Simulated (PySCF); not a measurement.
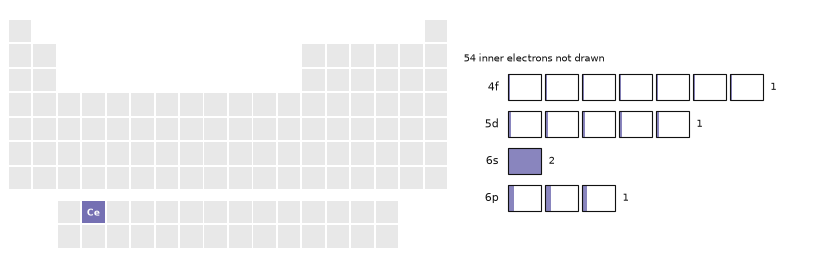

*Left, the place of cerium in the periodic table; right, the outer shells of the nominal configuration: a box for each of the 2l + 1 orbitals, shaded by the share of the shell that is filled, with the electron count at the right.*

# Atomic calculation, with input and output: Ce⁻

Ce⁻, configuration 1s2 2s2 2p6 3s2 3p6 3d10 4s2 4p6 4d10 4f1 5s2 5p6 5d1 6s2 6p1, multiplicity 4. Computed at this level: unrestricted HF, ANO-R3, spin-free X2C-1e, Gaussian nucleus (PySCF).

**Input file**
```python
from pyscf import gto, scf, dft, mp, cc
import basis_set_exchange as bse
mol = gto.M(atom="Ce 0 0 0", charge=-1, spin=3, symmetry="D2h",
            basis=gto.basis.parse(bse.get_basis("ANO-R3", elements=["Ce"], fmt="nwchem", header=False)),
            nucmod="G")
mf = scf.UHF(mol).sfx2c1e()
mf.irrep_nelec = {'Ag': (11, 10), 'B1g': (2, 2), 'B2g': (2, 2), 'B3g': (2, 2), 'B1u': (5, 4), 'B2u': (5, 4), 'B3u': (4, 4)}
mf.kernel()
```

The script is an equivalent of what the driver set up; the driver started from orbitals of its own, so the log can be shorter than this script's would be, and it computed the properties (radii, ⟨L²⟩, response) afterwards. It held the occupations shell by shell, which the script's counts by irreducible representation don't always enforce.

Launched within a batch (the task file carries these settings):
```bash
OMP_NUM_THREADS=1 python <driver script> TASK.json OUT
```

**The program's output (extracts)**
```
damping factor = 0
level_shift factor = 0
DIIS = <class 'pyscf.scf.diis.CDIIS'>
diis_start_cycle = 1
diis_space = 10
diis_damp = 0
SCF conv_tol = 1e-09
SCF conv_tol_grad = None
number electrons alpha = 31  beta = 28
cycle= 1 E= -8856.28808161015  delta_E= -0.0122  |g|= 0.0336  |ddm|= 0.164
cycle= 2 E= -8856.29091795719  delta_E= -0.00284  |g|= 0.0166  |ddm|= 0.104
cycle= 3 E= -8856.29247388835  delta_E= -0.00156  |g|= 0.00833  |ddm|= 0.0985
cycle= 4 E= -8856.29302251119  delta_E= -0.000549  |g|= 0.00392  |ddm|= 0.0737
cycle= 5 E= -8856.29311321289  delta_E= -9.07e-05  |g|= 0.00209  |ddm|= 0.0289
cycle= 6 E= -8856.29313562163  delta_E= -2.24e-05  |g|= 0.000707  |ddm|= 0.0163
cycle= 7 E= -8856.29313804638  delta_E= -2.42e-06  |g|= 0.000214  |ddm|= 0.00564
cycle= 8 E= -8856.29313829986  delta_E= -2.53e-07  |g|= 7.83e-05  |ddm|= 0.00149
cycle= 9 E= -8856.29313833387  delta_E= -3.4e-08  |g|= 2.74e-05  |ddm|= 0.000596
cycle= 10 E= -8856.29313833667  delta_E= -2.8e-09  |g|= 1.23e-05  |ddm|= 0.000137
cycle= 11 E= -8856.29313833742  delta_E= -7.44e-10  |g|= 3.41e-06  |ddm|= 8.54e-05
converged SCF energy = -8856.29313833742  <S^2> = 3.7861323  2S+1 = 4.0180255
```

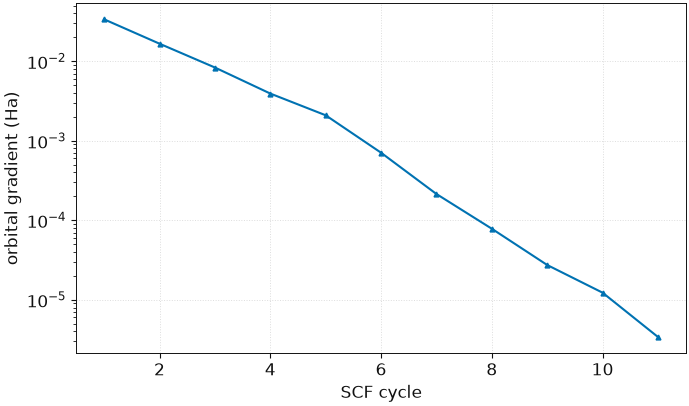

*Convergence: orbital gradient against the SCF cycle.*

The residual falls at every step. It goes from 0.034 to 3.4×10⁻⁶ in 11 steps.

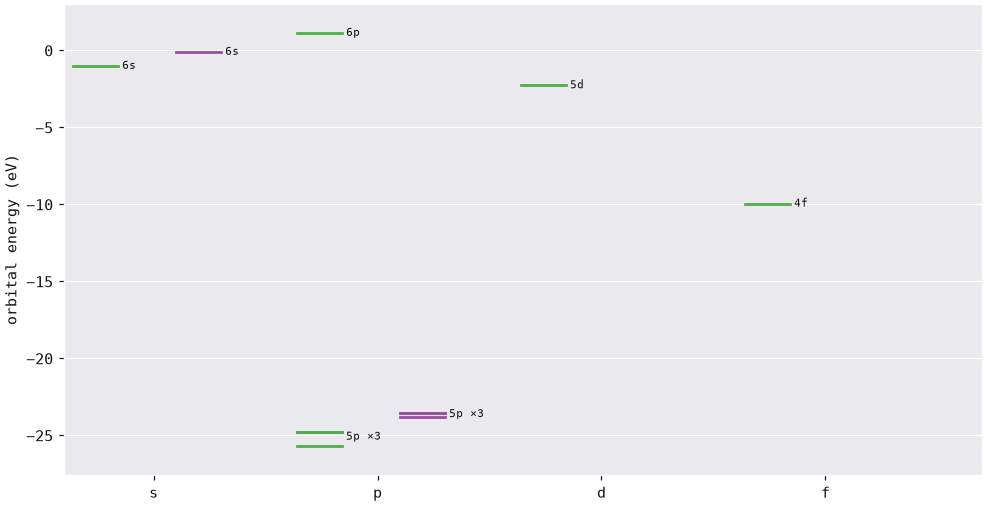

*Orbital energies of the mean field, from the top down to −25.7 eV, by angular momentum, α spin at the left of each column and β at the right; ×n counts the orbitals under one label.*

The highest filled orbital is 6p α at 1.14 eV, the lowest empty one d α at 5.60 eV. A filled level above zero isn't a property of the atom (see the remarks).

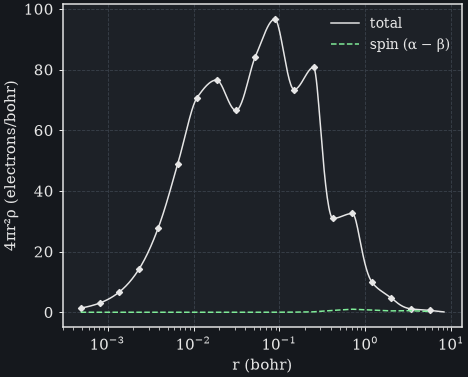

*Spherically averaged radial density 4πr²ρ of the mean field and its spin part; markers are the stored points, which are sparse, and the line is a monotone interpolation between them.*

The largest stored value is 96.6 electrons/bohr at r = 0.088 bohr. Root-mean-square radii of the shells: 4f 1.18, 5s 1.63, 5p 1.88, 5d 4.32, 6p 4.63, 6s 5.04 bohr. That of 6p is set by the basis, since the level lies above zero.

**Summary**

- outcome: converged; a filled orbital lies above zero
- total energy: −8856.2931 hartree
- ⟨S²⟩: 3.786
- ⟨L²⟩: 20.74
- SCF iterations: 11
- hardware: 1 thread of Arm Neoverse N1, 69 GiB of memory available, shared host
- wall time: 16 s

**Notes**

The highest filled orbital (6p, 1.14 eV) lies above zero. Hartree–Fock in this basis doesn't bind the extra electron, and only the finite basis holds it. Radii and densities are those of the two-component orbitals, without the picture-change correction, so the innermost s shells come out slightly too small (about 1 % for 1s near Z = 40, more for heavier atoms). ⟨L²⟩ departs from that of the intended term, so the determinant mixes terms.
